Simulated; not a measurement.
# Relaxation around Sb on the C site in C

Sb on the C site in C, a crystal with space group Fd3̄m: charge state +1, in a supercell of 128 atoms. The atoms were relaxed with PBEsol.

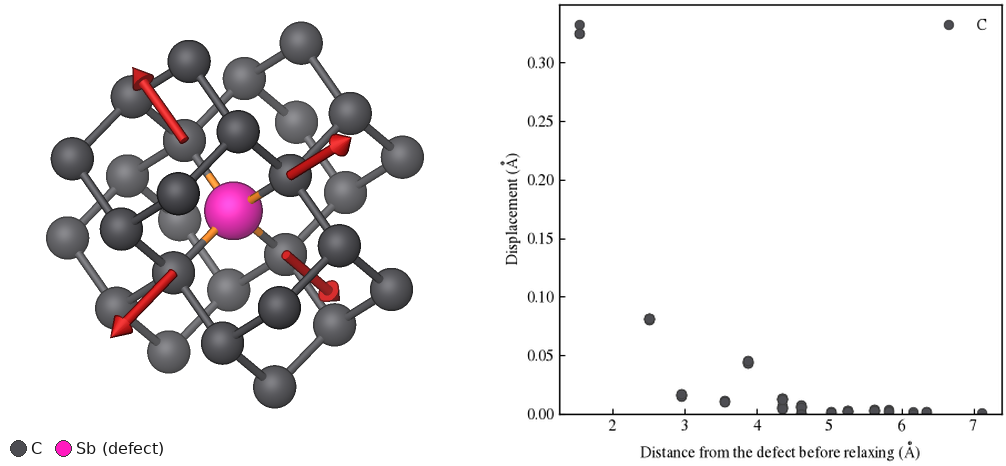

Left: the surroundings of the defect before relaxing, with arrows 5 times as long as the displacements. Right: how far each other atom moves.

The nearest neighbours of the Sb atom are four C. Their distance from it grows from 1.54 to 1.87 Å on average. The largest displacement of another atom is 0.33 Å; beyond 5.0 Å, half the shortest distance between a defect and its periodic image, no atom moves by more than 0.01 Å.

Cost of the run (relaxation of atoms, PBEsol, SbC127, 128 atoms, charge +1, k-mesh 1×1×1, cutoff 420 eV): 2.9 min of wall time on 4 threads of AMD EPYC 7571, shared host.
